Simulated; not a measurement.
# Calculations on BH₂SOCl

## 1. Relaxation

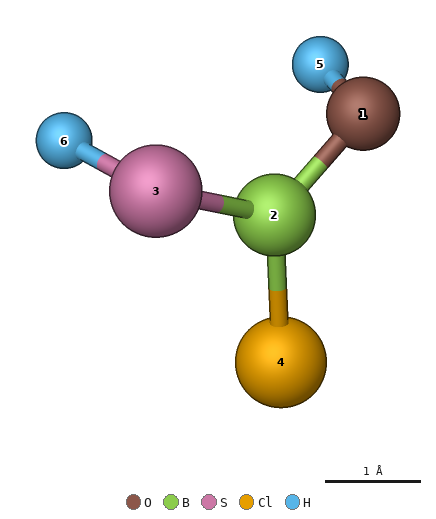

BH2SOCl (coarse preliminary run), before the relaxation. A ball-and-stick model, seen at a tilt.

These are results of RKS PBE-D4/def2-SVP, not measurements.

Input
```yaml
crystal:
  periodic: [false, false, false]
  atoms:
    - {symbol: O, position_ang: [0.483200, 0.512400, -1.292400]}
    - {symbol: B, position_ang: [-0.126800, -0.365100, -0.317900]}
    - {symbol: S, position_ang: [0.862900, -0.862400, 1.169400]}
    - {symbol: Cl, position_ang: [-1.749600, -1.025500, -0.545700]}
    - {symbol: H, position_ang: [0.174900, 1.449700, -1.000700]}
    - {symbol: H, position_ang: [0.397400, 0.226900, 1.941200]}
basis:
  gaussian: {orbitals: def2-SVP}
hamiltonian: {xc: pbe, dispersion: d4}
relax: {f_tol: 0.03, max_steps: 250}
```

Question: What does the optimiser find from here?

Answer: The optimiser took 9 steps. The largest move after the best rigid fit is that of H6, 0.86 Å. By element the largest moves are H 0.86 Å, O 0.76 Å, S 0.68 Å, Cl 0.50 Å, B 0.28 Å. Among the contacts that change: O1–B2 1.446 → 1.360 Å, O1–H5 1.029 → 0.975 Å, S3–H6 1.414 → 1.363 Å, B2–S3 1.854 → 1.813 Å. Among the angles between lasting bonds that change: B2–O1–H5 103.6° → 111.9°, O1–B2–S3 118.6° → 120.8°. Among other motions, groups turn about B2–S3 by about 90°, O1–B2 by about 85°.

The structure at the end:

```xyz
6

O     0.3527    0.8823   -0.6425
B    -0.2391   -0.2212   -0.1122
S     0.2697   -0.8582    1.5075
Cl   -1.5319   -1.0863   -0.9869
H    -0.0204    1.1119   -1.5138
H     1.2110    0.1075    1.7018
```

After the run, drawn alike:

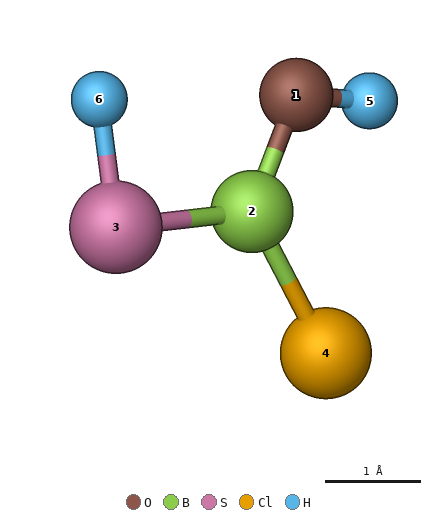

## 2. A change

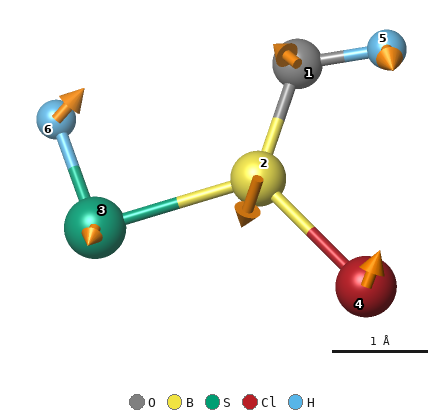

BH2SOCl. The orange arrows show how the atoms are displaced, magnified 30 times. The picture is a ball-and-stick view, seen at a tilt.

Computed with an electronic-structure code, RKS PBE-D4/def2-TZVPP.

> What was done to the structure, and with what result?

All atoms are moved at random (σ = 0.02 Å) from the PBE0-D4/def2-TZVP minimum. It lowers the energy by 0.02 kcal/mol. The largest force is 0.53 eV/Å, on B2. At other levels of theory the same distortion costs 0.29 kcal/mol (RKS r2SCAN-D4/def2-TZVPP), 0.40 kcal/mol (RKS PBE0-D4/def2-TZVPP), 0.37 kcal/mol (RKS wB97M-V/def2-TZVPP), 0.26 kcal/mol (RHF-CCSD(T), frozen core/def2-TZVPP). Among the bonded contacts that change: O1–B2 1.348 → 1.368 Å, S3–H6 1.344 → 1.357 Å, O1–H5 0.962 → 0.974 Å, B2–S3 1.800 → 1.792 Å.

## 3. A change

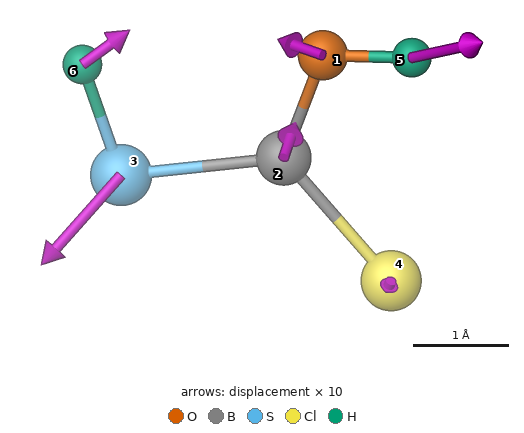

BH₂SOCl. The purple arrows show how the atoms are displaced, magnified 10 times. A ball-and-stick model, seen at a tilt.

The calculation used an electronic-structure code, RKS r2SCAN-D4/def2-TZVPP.

### What was done to the structure, and with what result?

All atoms are moved at random (σ = 0.12 Å) from the PBE0-D4/def2-TZVP minimum. It costs 67.7 kJ/mol. The largest force is 5.3 eV/Å, on O1. The forces mostly point back along the displacements (cosine −0.73). At other levels of theory the same distortion costs 58.5 kJ/mol (RKS PBE-D4/def2-TZVPP), 71.3 kJ/mol (RKS PBE0-D4/def2-TZVPP), 70.6 kJ/mol (RKS wB97M-V/def2-TZVPP), 70.3 kJ/mol (RHF-CCSD(T), frozen core/def2-TZVPP). Some distances before and after: O1–H5 0.962 → 1.118 Å, B2–S3 1.800 → 1.901 Å, S3–H6 1.344 → 1.434 Å, O1–B2 1.348 → 1.314 Å. Bond angles that change, for instance: B2–S3–H6 94.9° → 86.1°, S3–B2–Cl4 117.6° → 114.2°.

Run times: 16 timed runs behind this (inputs of 6 atoms) took 0.55 to 61 s of wall time each (median 1.3 s), on 4 threads (processor not recorded). For example: PBE-D4/def2-TZVPP (3 runs), 0.55 to 0.75 s each; PBE0-D4/def2-TZVPP (3 runs), 0.8 to 1.1 s each; r2SCAN-D4/def2-TZVPP (3 runs), 1 to 1.4 s each; wB97M-V/def2-TZVPP (3 runs), 1.9 to 2.5 s each; CCSD(T)/def2-TZVPP (3 runs), 6 to 61 s each. Each time covers all that its run computed. The program was a development build.
